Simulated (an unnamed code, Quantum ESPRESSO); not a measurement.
# Screening and band shifts of 2H-TaS2, 1 layer, part 4 of 6

Aim: how 2H-TaS2, 1 layer screens a field along its normal, and what the field does to its bands.

Quantum ESPRESSO 7.5; plane-wave DFT, PBE, GBRV ultrasoft pseudopotentials; geometry and cross-check by the unnamed code with PAW datasets.

So far. Step 6 (SCF with pw.x: field 0.1 V/Å): The dipole goes from -0.0000 to 0.0273 e Å, 0.2727 e Å per V/Å. Step 7 (Potential by pp.x): The slope in the vacuum is 0.100 eV/Å for an applied 0.10 V/Å, as it should be.

## (8) Ground state: field 0.2 V/Å

f2.in reads:

```
&control
  prefix = 'f2'
  outdir = './out'
  pseudo_dir = './pseudo'
  calculation = 'scf'
  tprnfor = .true.
  tefield = .true.
  dipfield = .true.
/
&system
  ibrav = 0
  nat = 3
  ntyp = 2
  ecutwfc = 40
  ecutrho = 200
  occupations = 'smearing'
  smearing = 'fd'
  degauss = 0.004
  edir = 3
  emaxpos = 0.97
  eopreg = 0.04
  eamp = 0.00388938
/
&electrons
  conv_thr = 1e-09
  mixing_beta = 0.4
  electron_maxstep = 120
  mixing_mode = 'plain'
  startingpot = 'file'
/
ATOMIC_SPECIES
  S   32.0600  s_pbe_v1.4.uspp.F.UPF
  Ta  180.9479  ta_pbe_v1.uspp.F.UPF
CELL_PARAMETERS angstrom
  3.34080975271850 0.00000000000000 -0.00000000000000
  -1.67040487635925 2.89322611506503 0.00000000000000
  -0.00000000000000 0.00000000000000 20.48796024440000
ATOMIC_POSITIONS crystal
  S   0.333333333333 0.666666666667 0.423702288410
  Ta  -0.000000000000 -0.000000000000 0.499999997640
  S   0.333333333333 0.666666666667 0.576297713949
K_POINTS automatic
  12 12 1 0 0 0
```

Command:

```bash
$ cp -r out/f0.save out/f2.save
$ OMP_NUM_THREADS=1 mpirun -n 4 pw.x -nk 4 -in f2.in > f2.out
```

Log:

```text
[banner, memory and clock lines left out]
Program PWSCF v.7.5 starts
[...]
number of electrons       =        25.00
     number of Kohn-Sham states=           17
     kinetic-energy cutoff     =      40.0000  Ry
     charge density cutoff     =     200.0000  Ry
[...]
number of k points=    74  Fermi-Dirac smearing, width (Ry)=  0.0040
[...]
Dense  grid:    63949 G-vectors     FFT dimensions: (  30,  30, 180)
[...]
The initial density is read from file :
[...]
negative rho (up, down):  9.548E-02 0.000E+00
[...]
Starting wfcs are   21 randomized atomic wfcs
[...]
negative rho (up, down):  9.547E-02 0.000E+00
[...]
estimated scf accuracy    <       0.03683790 Ry
[...]
negative rho (up, down):  9.547E-02 0.000E+00
[...]
estimated scf accuracy    <       0.42356863 Ry
[...]
negative rho (up, down):  9.546E-02 0.000E+00
[...]
estimated scf accuracy    <       0.00101080 Ry
[...]
negative rho (up, down):  9.547E-02 0.000E+00
[...]
estimated scf accuracy    <       0.00006495 Ry
[...]
negative rho (up, down):  9.547E-02 0.000E+00
[...]
estimated scf accuracy    <       0.00000692 Ry
[...]
negative rho (up, down):  9.548E-02 0.000E+00
[...]
estimated scf accuracy    <       0.00000022 Ry
[...]
negative rho (up, down):  9.548E-02 0.000E+00
[...]
estimated scf accuracy    <       0.00000013 Ry
[...]
negative rho (up, down):  9.548E-02 0.000E+00
[...]
estimated scf accuracy    <       0.00000003 Ry
[...]
negative rho (up, down):  9.548E-02 0.000E+00
[...]
estimated scf accuracy    <          2.3E-09 Ry
[...]
negative rho (up, down):  9.548E-02 0.000E+00
[...]
Computed dipole along edir(3) :
        Dipole                0.1028 Ry au,          0.2612 Debye
        Dipole field          0.0010 Ry au,
        E field amplitude [Ha a.u.]:  3.8894E-03
        Potential amp.        0.2173 Ry
        Total length         37.1680 bohr
[...]
the Fermi energy is    -1.3302 ev
!    total energy              =    -190.30997255 Ry
     estimated scf accuracy    <          1.7E-10 Ry
     smearing contrib. (-TS)   =      -0.00168227 Ry
     internal energy E=F+TS    =    -190.30829028 Ry
[...]
one-electron contribution =    -957.54051701 Ry
     hartree contribution      =     478.18172358 Ry
     xc contribution           =     -59.14204611 Ry
     ewald contribution        =     348.19324935 Ry
     electric field correction =      -0.00070008 Ry
     convergence has been achieved in  10 iterations
     negative rho (up, down):  9.548E-02 0.000E+00
[...]
Total force =     0.002410     Total SCF correction =     0.000053
[...]
```

Numbers from this step:

- free energy: -2589.2991 eV
- energy at zero smearing: -2589.2876 eV
- Fermi energy: -1.330 eV
- dipole along the normal: 0.05438 e·Å

The dipole goes from -0.0000 to 0.0544 e Å, 0.2720 e Å per V/Å.

## (9) Potential by pp.x

f2.pot.in reads:

```
&inputpp
  prefix = 'f2'
  outdir = './out'
  filplot = 'f2.pot.dat'
  plot_num = 11
/
```

Command:

```bash
$ OMP_NUM_THREADS=1 mpirun -n 4 pp.x -in f2.pot.in > f2.pot.out
```

This step gave:

- slope of the potential above: 0.2000 eV/Å
- upper vacuum line continued to the top atoms, over the Fermi level: 5.729 eV
- slope of the potential below: 0.2000 eV/Å
- lower vacuum line continued to the bottom atoms, over the Fermi level: 6.122 eV

The slope in the vacuum is 0.200 eV/Å for an applied 0.20 V/Å, as it should be.

## (10) Bands along a path: field 0.2 V/Å

f2.bands.in reads:

```
&control
  prefix = 'f2.bands'
  outdir = './out'
  pseudo_dir = './pseudo'
  calculation = 'bands'
  tefield = .true.
  dipfield = .true.
/
&system
  ibrav = 0
  nat = 3
  ntyp = 2
  ecutwfc = 40
  ecutrho = 200
  occupations = 'smearing'
  smearing = 'fd'
  degauss = 0.004
  edir = 3
  emaxpos = 0.97
  eopreg = 0.04
  eamp = 0.00388938
  nbnd = 18
/
&electrons
  conv_thr = 1e-07
  mixing_beta = 0.4
  electron_maxstep = 120
  mixing_mode = 'local-TF'
/
ATOMIC_SPECIES
  S   32.0600  s_pbe_v1.4.uspp.F.UPF
  Ta  180.9479  ta_pbe_v1.uspp.F.UPF
CELL_PARAMETERS angstrom
  3.34080975271850 0.00000000000000 -0.00000000000000
  -1.67040487635925 2.89322611506503 0.00000000000000
  -0.00000000000000 0.00000000000000 20.48796024440000
ATOMIC_POSITIONS crystal
  S   0.333333333333 0.666666666667 0.423702288410
  Ta  -0.000000000000 -0.000000000000 0.499999997640
  S   0.333333333333 0.666666666667 0.576297713949
K_POINTS crystal_b
4
  0.0000000000 0.0000000000 0.0000000000 14
  0.5000000000 0.0000000000 0.0000000000 14
  0.3333333333 0.3333333333 0.0000000000 14
  0.0000000000 0.0000000000 0.0000000000 1
```

Command:

```bash
$ cp -r out/f2.save out/f2.bands.save
$ cp out/f2.xml out/f2.bands.xml
$ OMP_NUM_THREADS=1 mpirun -n 4 pw.x -nk 4 -in f2.bands.in > f2.bands.out
```

Log:

```text
[banner, memory and clock lines left out]
Program PWSCF v.7.5 starts
[citation notice left out]

[...]
bravais-lattice index     =            0
     lattice parameter (alat)  =       6.3132  a.u.
     unit-cell volume          =    1336.3784 (a.u.)^3
     number of atoms/cell      =            3
     number of atomic types    =            2
     number of electrons       =        25.00
     number of Kohn-Sham states=           18
     kinetic-energy cutoff     =      40.0000  Ry
     charge density cutoff     =     200.0000  Ry
     Exchange-correlation= SLA  PW   PBE  PBE
                           (   1   4   3   4   0   0   0)

[...]
PseudoPot. # 1 for S  read from file:
     ./pseudo/s_pbe_v1.4.uspp.F.UPF
     Pseudo is Ultrasoft + core correction, Zval =  6.0
     Generated by new atomic code, or converted to UPF format
     Using radial grid of  907 points,  6 beta functions with:
                l(1) =   0
                l(2) =   0
                l(3) =   1
                l(4) =   1
                l(5) =   2
                l(6) =   2
     Q(r) pseudized with  8 coefficients,  rinner =    1.300   1.300   1.300
                                                       1.300   1.300

     PseudoPot. # 2 for Ta read from file:
     ./pseudo/ta_pbe_v1.uspp.F.UPF
     Pseudo is Ultrasoft + core correction, Zval = 13.0
     Generated by new atomic code, or converted to UPF format
     Using radial grid of  921 points,  7 beta functions with:
                l(1) =   0
                l(2) =   0
                l(3) =   1
                l(4) =   1
                l(5) =   2
                l(6) =   2
                l(7) =   3
     Q(r) pseudized with  6 coefficients,  rinner =    1.300   1.300   1.300
                                                       1.300   1.300   1.300
                                                       1.300

     atomic species   valence    mass     pseudopotential
     S                 6.00    32.06000     S ( 1.00)
     Ta               13.00   180.94790     Ta( 1.00)

     No symmetry found

[...]
number of k points=    43  Fermi-Dirac smearing, width (Ry)=  0.0040
[...]
Dense  grid:    63949 G-vectors     FFT dimensions: (  30,  30, 180)

     Smooth grid:    45617 G-vectors     FFT dimensions: (  25,  25, 160)

     The potential is recalculated from file :
     ./out/f2.bands.save/charge-density

     negative rho (up, down):  9.548E-02 0.000E+00

     Adding external electric field

     Computed dipole along edir(3) :
        Dipole                0.1028 Ry au,          0.2612 Debye
        Dipole field          0.0010 Ry au,

        E field amplitude [Ha a.u.]:  3.8894E-03
        Potential amp.        0.2173 Ry
        Total length         37.1680 bohr

     Starting wfcs are   21 randomized atomic wfcs

     Band Structure Calculation
     Davidson diagonalization with overlap

     ethr =  4.00E-10,  avg # of iterations = 38.5

     End of band structure calculation

          k = 0.0000 0.0000 0.0000 (  5705 PWs)   bands (ev):

   -69.4236 -35.8968 -35.7851 -35.7851 -15.3341 -13.7852  -6.8753  -3.7720
    -3.7720  -2.8629  -2.6532  -2.6532  -0.3022   1.8947   1.8947   1.9922
     1.9922   3.1541

          k = 0.0357 0.0206 0.0000 (  5725 PWs)   bands (ev):

   -69.4235 -35.8962 -35.7890 -35.7860 -15.3163 -13.7799  -6.8533  -3.8302
    -3.7560  -2.9861  -2.6834  -2.5664  -0.3197   1.8796   1.9341   1.9553
     1.9803   3.2227

[...]
```

Band numbers count within the set of bands kept for display. Electronic bands along the path, in eV, zero at the Fermi level; # counts the bands kept:

```
point     #3     #4     #5     #6     #7    #8    #9   #10
    Γ  -2.44  -1.53  -1.32  -1.32   1.03  3.22  3.22  3.32
    M  -3.79  -2.91  -1.54  -1.28  -0.27  3.58  3.94  4.41
    K  -3.88  -3.47  -2.72  -1.76   0.67  2.33  4.24  4.69
    Γ  -2.44  -1.53  -1.32  -1.32   1.03  3.22  3.22  3.32
```

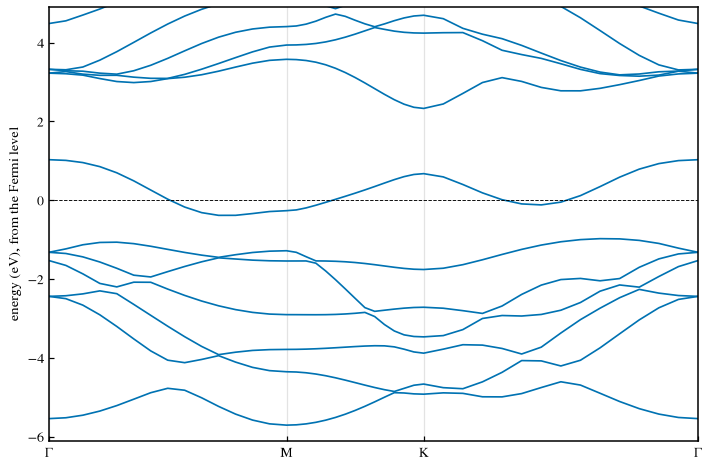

Electronic bands along the path.

Upper empty bands that drop with the field can be states of the vacuum, held by the sawtooth; they depend on the cell's width.

## (11) SCF with pw.x: field 0.3 V/Å

f3.in is the input of step 8 with these lines changed:

```diff
@@ -1,3 +1,3 @@
 &control
-  prefix = 'f2'
+  prefix = 'f3'
   outdir = './out'
@@ -21,3 +21,3 @@
   eopreg = 0.04
-  eamp = 0.00388938
+  eamp = 0.00583407
 /
```

Command:

```bash
$ cp -r out/f0.save out/f3.save
$ OMP_NUM_THREADS=1 mpirun -n 4 pw.x -nk 4 -in f3.in > f3.out
```

Log:

```text
[banner, memory and clock lines left out]
Program PWSCF v.7.5 starts
[...]
number of electrons       =        25.00
     number of Kohn-Sham states=           17
     kinetic-energy cutoff     =      40.0000  Ry
     charge density cutoff     =     200.0000  Ry
[...]
number of k points=    74  Fermi-Dirac smearing, width (Ry)=  0.0040
[...]
Dense  grid:    63949 G-vectors     FFT dimensions: (  30,  30, 180)
[...]
The initial density is read from file :
[...]
negative rho (up, down):  9.548E-02 0.000E+00
[...]
Starting wfcs are   21 randomized atomic wfcs
[...]
negative rho (up, down):  9.547E-02 0.000E+00
[...]
estimated scf accuracy    <       0.08319291 Ry
[...]
negative rho (up, down):  9.545E-02 0.000E+00
[...]
estimated scf accuracy    <       0.98147450 Ry
[...]
negative rho (up, down):  9.545E-02 0.000E+00
[...]
estimated scf accuracy    <       0.00436607 Ry
[...]
negative rho (up, down):  9.545E-02 0.000E+00
[...]
estimated scf accuracy    <       0.00040782 Ry
[...]
negative rho (up, down):  9.547E-02 0.000E+00
[...]
estimated scf accuracy    <       0.00002977 Ry
[...]
negative rho (up, down):  9.547E-02 0.000E+00
[...]
estimated scf accuracy    <       0.00000175 Ry
[...]
negative rho (up, down):  9.548E-02 0.000E+00
[...]
estimated scf accuracy    <       0.00000026 Ry
[...]
negative rho (up, down):  9.548E-02 0.000E+00
[...]
estimated scf accuracy    <       0.00000011 Ry
[...]
negative rho (up, down):  9.548E-02 0.000E+00
[...]
estimated scf accuracy    <       0.00000002 Ry
[...]
negative rho (up, down):  9.548E-02 0.000E+00
[...]
Computed dipole along edir(3) :
        Dipole                0.1542 Ry au,          0.3920 Debye
        Dipole field          0.0015 Ry au,
        E field amplitude [Ha a.u.]:  5.8341E-03
        Potential amp.        0.3259 Ry
        Total length         37.1680 bohr
[...]
the Fermi energy is    -1.3165 ev
!    total energy              =    -190.31047236 Ry
     estimated scf accuracy    <          3.1E-10 Ry
     smearing contrib. (-TS)   =      -0.00168263 Ry
     internal energy E=F+TS    =    -190.30878973 Ry
[...]
one-electron contribution =    -957.53721934 Ry
     hartree contribution      =     478.17869204 Ry
     xc contribution           =     -59.14193607 Ry
     ewald contribution        =     348.19324935 Ry
     electric field correction =      -0.00157571 Ry
     convergence has been achieved in  10 iterations
     negative rho (up, down):  9.548E-02 0.000E+00
[...]
Total force =     0.003609     Total SCF correction =     0.000053
[...]
```

Read from the output:

```
free energy             : -2589.3059 eV
energy at zero smearing : -2589.2944 eV
Fermi energy            : -1.317 eV
dipole along the normal : 0.08161 e·Å
```

The dipole goes from -0.0000 to 0.0816 e Å, 0.2721 e Å per V/Å.

## (12) Potential by pp.x

f3.pot.in reads:

```
&inputpp
  prefix = 'f3'
  outdir = './out'
  filplot = 'f3.pot.dat'
  plot_num = 11
/
```

Command:

```bash
$ OMP_NUM_THREADS=1 mpirun -n 4 pp.x -in f3.pot.in > f3.pot.out
```

This step gave:

```
slope of the potential above                                          : 0.3000 eV/Å
upper vacuum line continued to the top atoms, over the Fermi level    : 5.633 eV
slope of the potential below                                          : 0.3000 eV/Å
lower vacuum line continued to the bottom atoms, over the Fermi level : 6.222 eV
```

The slope in the vacuum is 0.300 eV/Å for an applied 0.30 V/Å, as it should be.

Each curve counts from the Fermi level of its own run.

The potential energy (potential at 0 V/Å) oscillates, so the rows of the table below give means over windows of 2.5 Å about each position, cut where the curve ends. Its maxima inside the range that stand out by 2 % of the span (Å: eV): 9.4: -5.38, 11.0: -5.38. Its minima: 8.8: -11.6, 10.2: -6.56, 11.7: -11.6.

The runs together. The potential energy by z; means over each step:

```
z (Å)  potential at 0 V/Å (eV)  potential at 0.1 V/Å (eV)  potential at 0.2 V/Å (eV)  potential at 0.3 V/Å (eV)
  0.0                     5.92                       5.25                       4.58                       3.91
  2.5                     5.92                       5.40                       4.89                       4.37
  5.0                     5.92                       5.65                       5.38                       5.11
  7.5                     1.39                       1.34                       1.28                       1.23
 10.0                    -6.70                      -6.70                      -6.70                      -6.70
 12.5                    -1.57                      -1.54                      -1.51                      -1.48
 15.0                     5.91                       6.13                       6.36                       6.58
 17.5                     5.92                       6.39                       6.87                       7.34
 20.0                     5.92                       6.45                       6.99                       7.52
```

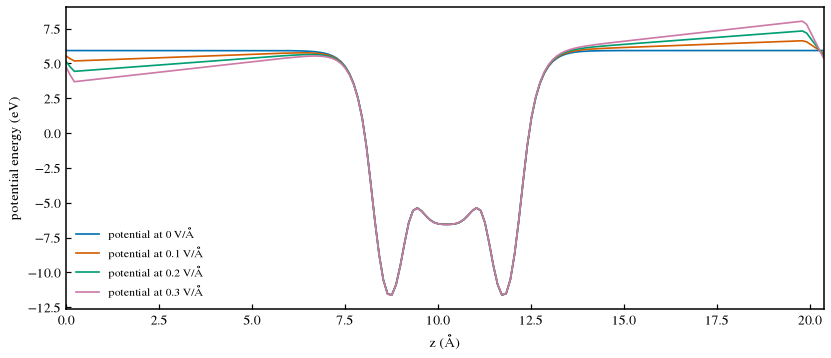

Potential energy, plotted against z.

## (13) Band structure: field 0.3 V/Å

f3.bands.in is the input of step 10 with these lines changed:

```diff
@@ -1,3 +1,3 @@
 &control
-  prefix = 'f2.bands'
+  prefix = 'f3.bands'
   outdir = './out'
@@ -20,3 +20,3 @@
   eopreg = 0.04
-  eamp = 0.00388938
+  eamp = 0.00583407
   nbnd = 18
```

Command:

```bash
$ cp -r out/f3.save out/f3.bands.save
$ cp out/f3.xml out/f3.bands.xml
$ OMP_NUM_THREADS=1 mpirun -n 4 pw.x -nk 4 -in f3.bands.in > f3.bands.out
```

Log:

```text
[banner, memory and clock lines left out]
Program PWSCF v.7.5 starts
[citation notice left out]

[...]
bravais-lattice index     =            0
     lattice parameter (alat)  =       6.3132  a.u.
     unit-cell volume          =    1336.3784 (a.u.)^3
     number of atoms/cell      =            3
     number of atomic types    =            2
     number of electrons       =        25.00
     number of Kohn-Sham states=           18
     kinetic-energy cutoff     =      40.0000  Ry
     charge density cutoff     =     200.0000  Ry
     Exchange-correlation= SLA  PW   PBE  PBE
                           (   1   4   3   4   0   0   0)

[...]
PseudoPot. # 1 for S  read from file:
     ./pseudo/s_pbe_v1.4.uspp.F.UPF
     Pseudo is Ultrasoft + core correction, Zval =  6.0
     Generated by new atomic code, or converted to UPF format
     Using radial grid of  907 points,  6 beta functions with:
                l(1) =   0
                l(2) =   0
                l(3) =   1
                l(4) =   1
                l(5) =   2
                l(6) =   2
     Q(r) pseudized with  8 coefficients,  rinner =    1.300   1.300   1.300
                                                       1.300   1.300

     PseudoPot. # 2 for Ta read from file:
     ./pseudo/ta_pbe_v1.uspp.F.UPF
     Pseudo is Ultrasoft + core correction, Zval = 13.0
     Generated by new atomic code, or converted to UPF format
     Using radial grid of  921 points,  7 beta functions with:
                l(1) =   0
                l(2) =   0
                l(3) =   1
                l(4) =   1
                l(5) =   2
                l(6) =   2
                l(7) =   3
     Q(r) pseudized with  6 coefficients,  rinner =    1.300   1.300   1.300
                                                       1.300   1.300   1.300
                                                       1.300

     atomic species   valence    mass     pseudopotential
     S                 6.00    32.06000     S ( 1.00)
     Ta               13.00   180.94790     Ta( 1.00)

     No symmetry found

[...]
number of k points=    43  Fermi-Dirac smearing, width (Ry)=  0.0040
[...]
Dense  grid:    63949 G-vectors     FFT dimensions: (  30,  30, 180)

     Smooth grid:    45617 G-vectors     FFT dimensions: (  25,  25, 160)

     The potential is recalculated from file :
     ./out/f3.bands.save/charge-density

     negative rho (up, down):  9.548E-02 0.000E+00

     Adding external electric field

     Computed dipole along edir(3) :
        Dipole                0.1542 Ry au,          0.3920 Debye
        Dipole field          0.0015 Ry au,

        E field amplitude [Ha a.u.]:  5.8341E-03
        Potential amp.        0.3259 Ry
        Total length         37.1680 bohr

     Starting wfcs are   21 randomized atomic wfcs

     Band Structure Calculation
     Davidson diagonalization with overlap

     ethr =  4.00E-10,  avg # of iterations = 38.7

     End of band structure calculation

          k = 0.0000 0.0000 0.0000 (  5705 PWs)   bands (ev):

   -69.4100 -35.8832 -35.7715 -35.7715 -15.3207 -13.7715  -6.8619  -3.7585
    -3.7585  -2.8499  -2.6396  -2.6396  -0.2889   1.9077   1.9077   2.0064
     2.0064   2.8991

          k = 0.0357 0.0206 0.0000 (  5725 PWs)   bands (ev):

   -69.4098 -35.8826 -35.7754 -35.7724 -15.3029 -13.7662  -6.8400  -3.8167
    -3.7425  -2.9728  -2.6698  -2.5530  -0.3063   1.8919   1.9465   1.9694
     1.9951   2.9298

[...]
```

Band numbers count within the set of bands kept for display. Electronic bands along the path, in eV, zero at the Fermi level; # counts the bands kept:

(Unchanged from step 10.)

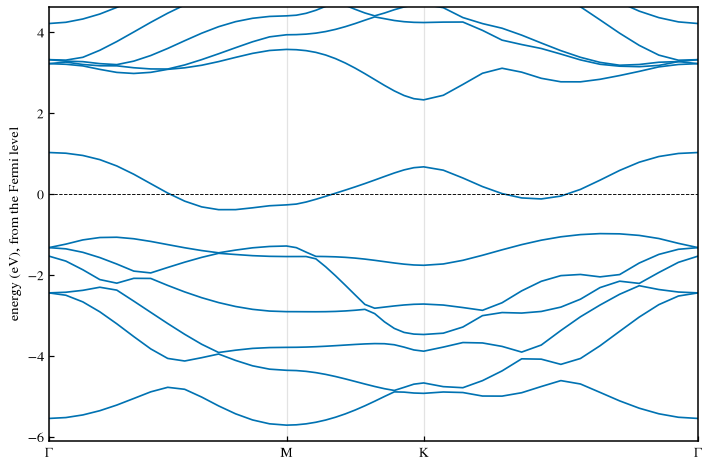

Electronic bands along the path.

Upper empty bands that drop with the field can be states of the vacuum, held by the sawtooth; they depend on the cell's width.

(Part 4 of 6 ends here.)

[Logs are printed without paths, hosts, clocks, repeated set-up lines and the standing remarks that a program may print on its own settings, such as how far it seeks lower states.]

[Hosts, paths, dates, database ids (printed as entryN), source tags and the programs' standing remarks are cut or masked in the printed files.]

[Maps of the electrostatic potential energy from the unnamed code leave out the sawtooth potential of an applied field or a dipole correction, so their vacuum need not be flat; planar profiles and work functions include it.]
